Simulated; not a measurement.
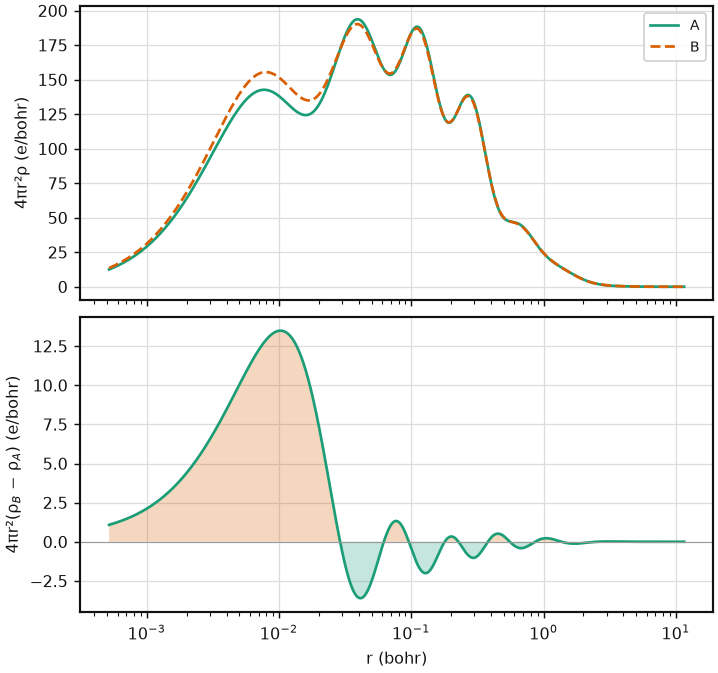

The berkelium ion Bk⁺ in [Rn] 5f9 7s1 was computed at two levels of relativity: the Dirac run; the scalar-relativistic run. Computed with the in-house radial solver. Models: Dirac Kohn-Sham, PBEsol, spin-unpolarised, spherical densities, point nucleus and scalar-relativistic Kohn-Sham, PBEsol, spin-unpolarised, spherical densities, finite nucleus.

The plot shows both radial densities and the radial density of run B less that of run A; on the logarithmic r axis, areas aren't charges.

Which run is A and which is B? Where does the charge move?

Answer. A is the scalar-relativistic run; B is the Dirac run. B holds 0.42 electrons more than A where the difference is positive (most at r = 0.010 bohr) and 0.42 electrons fewer where it is negative (most at r = 0.041 bohr), with no net change. Relativity draws the inner s and p1/2 density in, so the more relativistic run gains charge close to the nucleus.

Of two timed runs behind this, the shorter needed 0.25 s of wall time and the longer 0.32 s, on one thread of Arm Neoverse N1. The hosts were shared with other jobs, which can slow a run.
